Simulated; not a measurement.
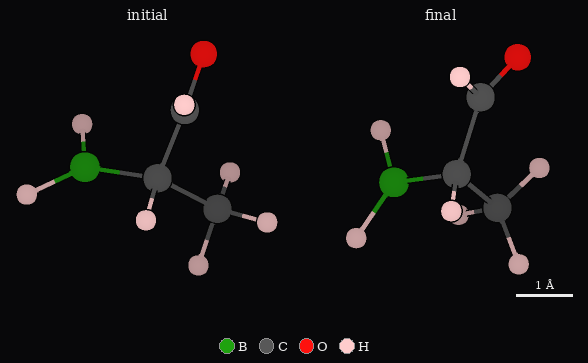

The structure of C3H7BO (coarse preliminary run) before (left) and after (right) a relaxation, at one scale.

The picture is a ball-and-stick view, seen from a free direction.

The start comes from a force field.

All numbers below come from RKS PBE-D4/def2-SVP.

The input:
```yaml
crystal:
  periodic: [false, false, false]
  atoms:
    - {symbol: B, position_ang: [-0.941800, 0.606400, 1.028800]}
    - {symbol: C, position_ang: [0.267500, 0.286800, 0.105000]}
    - {symbol: C, position_ang: [0.535400, -1.209700, 0.137000]}
    - {symbol: C, position_ang: [0.118000, 0.764200, -1.310100]}
    - {symbol: O, position_ang: [-0.837700, 0.258000, -2.012600]}
    - {symbol: H, position_ang: [-0.873200, 1.420100, 1.918400]}
    - {symbol: H, position_ang: [-2.021200, 0.180100, 0.789100]}
    - {symbol: H, position_ang: [1.188400, 0.850100, 0.508900]}
    - {symbol: H, position_ang: [1.461700, -1.423200, -0.432200]}
    - {symbol: H, position_ang: [0.791400, -1.527500, 1.216400]}
    - {symbol: H, position_ang: [-0.305200, -1.800300, -0.207500]}
    - {symbol: H, position_ang: [0.693700, 1.539900, -1.707100]}
basis:
  gaussian: {orbitals: def2-SVP}
hamiltonian: {xc: pbe, dispersion: d4}
relax: {f_tol: 0.03, max_steps: 200}
```

Command:
```bash
dft run in.yaml --threads 4 --pin off --events-out ev --progress --plain --max-ram 10444MiB
```

Q: Summarise the run.

A: The largest move after the best rigid fit is that of H10, 1.19 Å. Largest moves by element: H 1.19 Å, B 0.39 Å, O 0.37 Å, C 0.33 Å. Some distances before and after: B1–H10 2.755 → 1.658 Å, B1–C3 2.505 → 1.924 Å, C4–H12 1.044 → 1.131 Å, C4–O5 1.290 → 1.219 Å. Among the angles between lasting bonds that change: B1–C2–C3 109.1° → 76.2°, C4–C2–H8 104.7° → 114.0°, C2–C4–H12 122.7° → 114.1°. Among other motions, groups turn about C2–C3 by about 60°, B1–C2 by about 35°. The energy falls by 0.846 eV in 23 accepted moves (25 points after the start). Largest force component: 6.2 eV/Å at the start, 0.015 eV/Å at the end. The line search rejected the trial steps at points 6, 9 of the run, counted from 0. Cost: 29 s on 4 threads of Arm Neoverse V1, on a shared host.
